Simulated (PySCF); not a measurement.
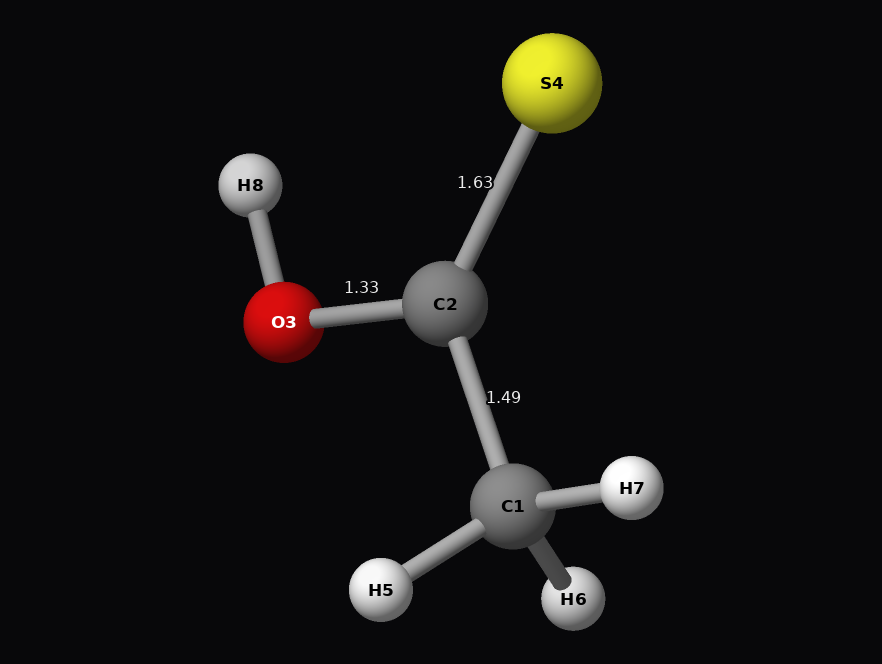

The numbers beside the sticks are distances in Å. Sticks don't show bond order. The computed structure is the end point of a PBE0-D3(BJ)/def2-SVP optimisation. No frequency run is at hand to confirm it as a minimum.

**Assign a bond order to each marked bond.**

C1–C2 single; C2–O3 single; C2–S4 double.

**Write the SMILES.**

CC(O)=S

The PBE0-D3(BJ)/def2-SVP geometry optimisation behind this (8 atoms in its input) took 22 s of wall time on one thread of AMD EPYC 7R43, with a peak memory of 0.35 GiB. The host was shared with other jobs, which can slow a run.
